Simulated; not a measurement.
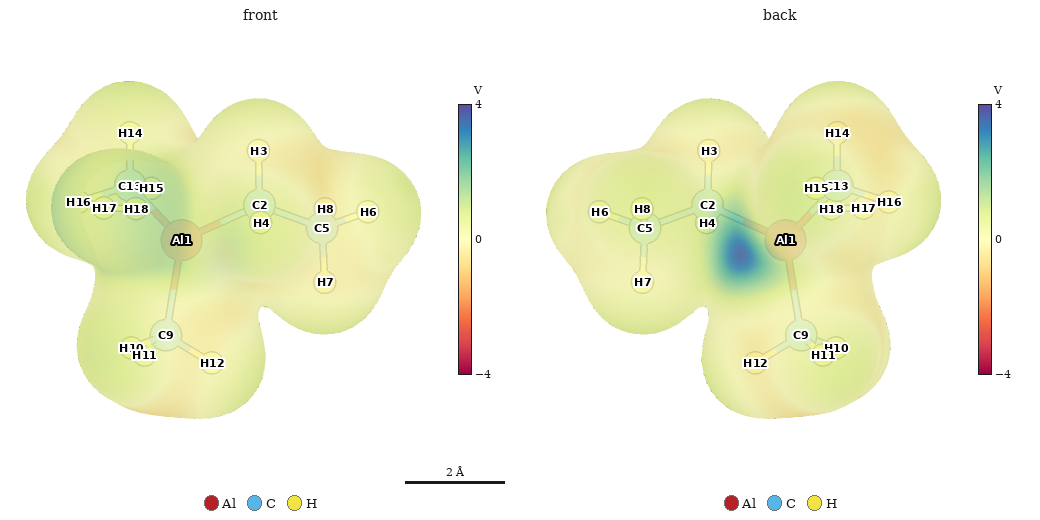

C₄H₁₁Al···H₂. The molecular electrostatic potential painted on the density surface at 0.004 e/bohr³, seen from the front and from behind; the colour scale runs from red (negative) to blue (positive).

Theory: RKS LDA/6-31G* in the program.

The calculation's input:

```
crystal:
  periodic: [false, false, false]
  atoms:
    - { symbol: Al, position_ang: [-0.014698, 0.067575, 0.143494] }
    - { symbol: C, position_ang: [0.052768, 0.057133, 2.111889] }
    - { symbol: H, position_ang: [-0.87524, -0.363425, 2.549777] }
    - { symbol: H, position_ang: [0.875026, -0.611908, 2.441228] }
    - { symbol: C, position_ang: [0.302001, 1.460953, 2.657298] }
    - { symbol: H, position_ang: [0.422851, 1.482358, 3.759162] }
    - { symbol: H, position_ang: [1.222726, 1.911224, 2.23377] }
    - { symbol: H, position_ang: [-0.529181, 2.153937, 2.419528] }
    - { symbol: C, position_ang: [1.680866, 0.108551, -0.828972] }
    - { symbol: H, position_ang: [2.05475, -0.922238, -0.99357] }
    - { symbol: H, position_ang: [1.590077, 0.57432, -1.827316] }
    - { symbol: H, position_ang: [2.475451, 0.642564, -0.27462] }
    - { symbol: C, position_ang: [-1.729659, 0.124077, -0.794758] }
    - { symbol: H, position_ang: [-2.400682, -0.688038, -0.454736] }
    - { symbol: H, position_ang: [-2.267084, 1.070952, -0.589066] }
    - { symbol: H, position_ang: [-1.626548, 0.041011, -1.891543] }
    - { symbol: H, position_ang: [-0.229996, -2.620727, 0.72746] }
    - { symbol: H, position_ang: [-0.160529, -2.042118, 1.155177] }
basis:
  gaussian: { orbitals: "6-31G*" }
hamiltonian:
  xc: lda
relax:
  f_tol: 0.03
  max_steps: 50
output:
  orbitals: {}
```

Run with:

```sh
dft run input.yaml --threads 2 --pin off --max-ram 3072MiB --backend cpu --events-out ev --progress --plain --runs-dir out
```

The fields are those of the run's last geometry, not of the input's.

Question: Describe the electrostatic potential map.

Answer: The most negative region (about −0.5 V, or −12 kcal/mol for a unit charge) lies over C2, C9 and C13, the most positive (about +3.0 V, or +69 kcal/mol for a unit charge) over Al1.

The LDA/6-31G* relaxation behind this (18 atoms in its input) needed 86 s on 2 threads of Intel Xeon at 2.5 GHz (Skylake/Cascade Lake), with a peak memory of 0.17 GiB. The host was shared with other jobs. The program was a development build.
